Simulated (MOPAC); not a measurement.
# CH7NOSi2 (SMILES [SiH3]N[SiH]1CO1): MNDOD (COSMO chloroform)

Wanted: a geometry optimisation of CH7NOSi2. 

The results are computed with MOPAC 23.2.5.

8 further runs of the same task are left out: 3 that didn't finish, 5 set aside as unsound or not needed.

## Step 1: The molecule

CH7NOSi2 has 12 atoms, charge 0, and is taken as a singlet. SMILES: `[SiH3]N[SiH]1CO1`. The shape comes from a force field and isn't a relaxed structure. This is one conformer, not always the lowest. The run starts from this shape.

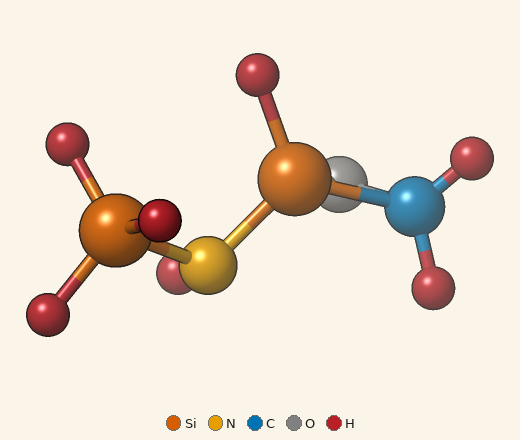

Viewed from a chosen angle; silicon orange, nitrogen amber, carbon blue, oxygen grey, hydrogen red.

## Step 2: A structure relaxation at MNDOD (COSMO chloroform)

mol.sdf reads:

```

     RDKit          3D

 12 12  0  0  0  0  0  0  0  0999 V2000
   -0.5929   -1.2353    1.5917 Si  0  0  0  0  0  4  0  0  0  0  0  0
   -0.5521    0.2421    0.6990 N   0  0  0  0  0  0  0  0  0  0  0  0
    0.3871    0.0245   -0.6661 Si  0  0  2  0  0  4  0  0  0  0  0  0
    0.2991    1.2424   -2.0218 C   0  0  0  0  0  0  0  0  0  0  0  0
    1.0535    1.5250   -0.9220 O   0  0  0  0  0  0  0  0  0  0  0  0
   -1.1849   -2.2524    0.7190 H   0  0  0  0  0  0  0  0  0  0  0  0
    0.7289   -1.5291    2.1017 H   0  0  0  0  0  0  0  0  0  0  0  0
   -1.5090   -0.9275    2.7141 H   0  0  0  0  0  0  0  0  0  0  0  0
   -0.1293    0.9935    1.3093 H   0  0  0  0  0  0  0  0  0  0  0  0
    1.6034   -0.8531   -0.4778 H   0  0  0  0  0  0  0  0  0  0  0  0
   -0.7445    1.7233   -2.0731 H   0  0  0  0  0  0  0  0  0  0  0  0
    0.7176    0.9914   -2.9400 H   0  0  0  0  0  0  0  0  0  0  0  0
  2  1  1  0
  3  2  1  0
  4  3  1  0
  5  4  1  0
  5  3  1  0
  6  1  1  0
  7  1  1  0
  8  1  1  0
  9  2  1  0
  3 10  1  6
 11  4  1  0
 12  4  1  0
M  END
$$$$
```

input.mop reads:

```
EF CHARGE=0 EPS=4.71 GNORM=1 CYCLES=200 MNDOD THREADS=1 AUX(PRECISION=6)


Si   0.000000  1    0.000000  1    0.000000  1     0   0   0
N    1.726641  1    0.000000  1    0.000000  1     1   0   0
Si   1.671210  1  108.916207  1    0.000000  1     2   1   0
C    1.824540  1  119.532565  1  164.823567  1     3   2   1
O    1.363284  1   60.807332  1   79.796974  1     4   3   2
H    1.465115  1  107.192819  1  299.548891  1     1   2   3
H    1.446919  1  109.535404  1   66.161628  1     1   2   3
H    1.481135  1  103.214215  1  183.163912  1     1   2   3
H    1.056328  1  108.626665  1  240.373113  1     2   1   3
H    1.511630  1  115.216065  1  322.640420  1     3   2   1
H    1.150216  1  110.853725  1  329.891174  1     4   3   2
H    1.039824  1  118.397530  1  193.419910  1     4   3   2
```

Run with:

```console
$ obabel mol.sdf -omopin -xk "EF CHARGE=0 EPS=4.71 GNORM=1 CYCLES=200 MNDOD THREADS=1 AUX(PRECISION=6)" -O input.mop
$ mopac input.mop
```

input.out:

```text
MOPAC v23.2.5
MNDOD CALCULATION RESULTS
[...]
 *  GNORM      - EXIT WHEN GRADIENT NORM DROPS BELOW 1.000
[...]
           Empirical Formula: C H7 N O Si2  =    12 atoms
      MOLECULAR POINT GROUP   :   C1
[...]
 CYCLE:     1 TIME:   0.020 TIME LEFT:  2.00D  GRAD.:   342.941 HEAT:  16.50040
[...]
 CYCLE:    21 TIME:   0.012 TIME LEFT:  2.00D  GRAD.:     0.973 HEAT: -46.32224
[...]
     SCF FIELD WAS ACHIEVED
[...]
          FINAL HEAT OF FORMATION =        -46.32224 KCAL/MOL =    -193.81224 KJ/MOL
          VAN DER WAALS AREA      =        150.00 SQUARE ANGSTROMS
          DIELECTRIC ENERGY       =         -0.25399 EV
          COSMO AREA              =        150.00 SQUARE ANGSTROMS
          COSMO VOLUME            =        143.73 CUBIC ANGSTROMS
          GRADIENT NORM           =          0.97316          =       0.28093 PER ATOM
          IONIZATION POTENTIAL    =         10.358260 EV
          HOMO LUMO ENERGIES (EV) =        -10.358  0.683
          NO. OF FILLED LEVELS    =         15
          MOLECULAR WEIGHT        =        105.2434         POINT GROUP:  C1
[...]
                             CARTESIAN COORDINATES
   1   Si       -0.174707346    -0.145799569    -0.021659512
   2    N        1.612806431    -0.145799569    -0.021659512
   3   Si        2.718101226     1.208250789    -0.021659512
   4    C        4.428297299     1.181959492     0.696337537
   5    O        4.298949603     1.053301027    -0.765131674
   6    H       -0.664108782     0.735357584     0.973652129
   7    H       -0.691836324     0.286003208    -1.268172258
   8    H       -0.632617053    -1.457622272     0.236554863
   9    H        2.051397525    -1.069571376    -0.039388688
  10    H        2.005928164     2.414852856    -0.162085934
  11    H        4.873923763     0.287277999     1.182862516
  12    H        4.988132390     2.087706425     1.013323315
[...]
              NET ATOMIC CHARGES AND DIPOLE CONTRIBUTIONS
  ATOM NO.   TYPE          CHARGE      No. of ELECS.   s-Pop       p-Pop       d-Pop
    1         Si           1.237975        2.7620     0.95150     1.54696     0.26357
    2          N          -0.717856        5.7179     1.53041     4.18745
    3         Si           0.938483        3.0615     0.92591     1.69016     0.44545
    4          C          -0.153507        4.1535     1.27425     2.87926
    5          O          -0.460828        6.4608     1.84543     4.61540
    6          H          -0.315644        1.3156     1.31564
    7          H          -0.319262        1.3193     1.31926
    8          H          -0.309664        1.3097     1.30966
    9          H           0.239676        0.7603     0.76032
   10          H          -0.227355        1.2274     1.22735
   11          H           0.044066        0.9559     0.95593
   12          H           0.043917        0.9561     0.95608
 DIPOLE           X         Y         Z       TOTAL
 POINT-CHG.    -1.864    -0.873     1.741     2.696
 HYBRID         0.457    -0.459    -0.131     0.661
 SUM           -1.407    -1.332     1.609     2.519
[...]
 * JOB ENDED NORMALLY *
[...]
```

Run time: 0.26 s. Hardware: 1 thread of Arm Neoverse N1, shared host.

The path in brief:

| step | energy from the first frame kept (eV) |
| --- | --- |
| 0 | 0.0000 |
| 1 | -0.9781 |
| 2 | -1.7242 |
| 3 | -2.1048 |
| 4 | -2.3085 |
| 5 | -2.4500 |
| 6 | -2.5354 |
| 7 | -2.5805 |
| 8 | -2.6316 |
| 9 | -2.6642 |
| 10 | -2.6943 |
| 11 | -2.7016 |
| 12 | -2.7047 |
| 13 | -2.7109 |
| 14 | -2.7131 |
| 15 | -2.7192 |
| 16 | -2.7218 |
| 17 | -2.7230 |
| 18 | -2.7230 |
| 19 | -2.7240 |
| 20 | -2.7242 |

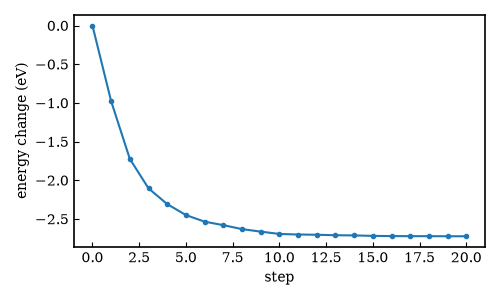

Energy along the run.

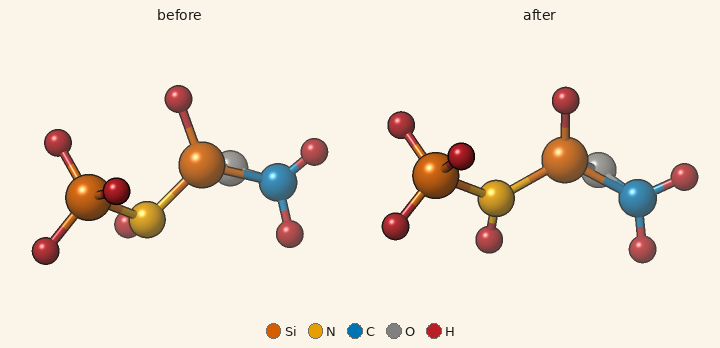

Before and after, at one scale.

After the run. Bond lengths: Si1–N2 1.788 Å, N2–Si3 1.748 Å, Si3–C4 1.855 Å, Si3–O5 1.754 Å, C4–O5 1.473 Å, Si1–H6 1.417 Å, Si1–H7 1.417 Å, Si1–H8 1.413 Å, N2–H9 1.023 Å, Si3–H10 1.408 Å, C4–H11 1.112 Å, C4–H12 1.111 Å. Some angles: Si1–N2–Si3 129.2°, N2–Si3–C4 124.9°, N2–Si3–O5 120.1°, C4–Si3–O5 48.1°, Si3–C4–O5 62.4°, Si3–O5–C4 69.6°, Si1–N2–H9 115.4°, Si3–N2–H9 115.4°, N2–Si1–H6 110.2°, N2–Si1–H7 111.4°.

## Step 3: Outcome

Level: MNDOD (COSMO chloroform).

```
         quantity           value
    dipole moment          2.52 D
      HOMO energy       -10.36 eV
      LUMO energy         0.68 eV
    HOMO–LUMO gap        11.04 eV
heat of formation  -46.3 kcal/mol
```

At the final geometry: Bond lengths: Si1–N2 1.788 Å, N2–Si3 1.748 Å, Si3–C4 1.855 Å, Si3–O5 1.754 Å, C4–O5 1.473 Å, Si1–H6 1.417 Å, Si1–H7 1.417 Å, Si1–H8 1.413 Å, N2–H9 1.023 Å, Si3–H10 1.408 Å, C4–H11 1.112 Å, C4–H12 1.111 Å. Some angles: Si1–N2–Si3 129.2°, N2–Si3–C4 124.9°, N2–Si3–O5 120.1°, C4–Si3–O5 48.1°, Si3–C4–O5 62.4°, Si3–O5–C4 69.6°, Si1–N2–H9 115.4°, Si3–N2–H9 115.4°, N2–Si1–H6 110.2°, N2–Si1–H7 111.4°. The optimisation took 20 steps and changed the energy by -2.724 eV.
